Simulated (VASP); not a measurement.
# States at the surface and inside: Pt(100)

A slab of 7 layers with Pt(100) faces, relaxed. Calculated in VASP with the PBE functional (a plane-wave cutoff of 320 eV and 11 × 11 × 1 k-points). The curves give the density of states an atom of a layer. Energies come in steps of 0.2 eV.

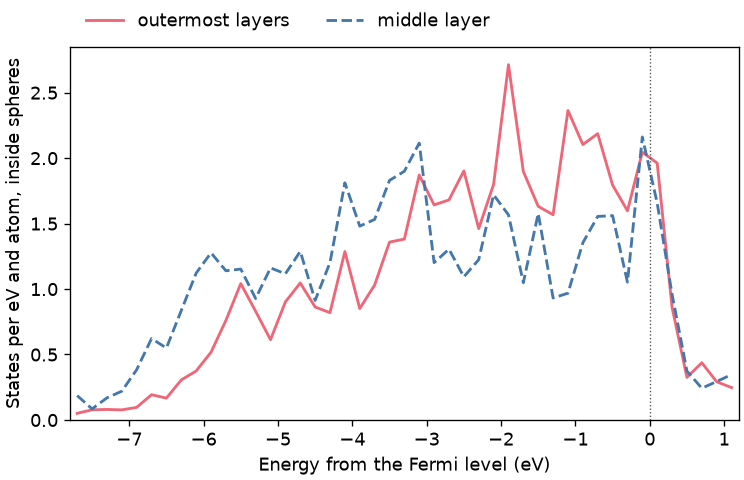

The filled d band is narrower in the outermost layers, with a standard deviation of 1.6 eV against 1.9 eV in the middle. The centre of the filled d band lies 0.7 eV higher in the outermost layers. Real Pt(100) surfaces reconstruct, so theirs may differ. Spin–orbit coupling is left out.

Run time: 29 s on 4 MPI ranks of AMD EPYC 7R43 (Zen 3), shared host (VASP, SCF, PBE, Pt, 7 atoms, k-mesh 11×11×1, cutoff 320 eV).
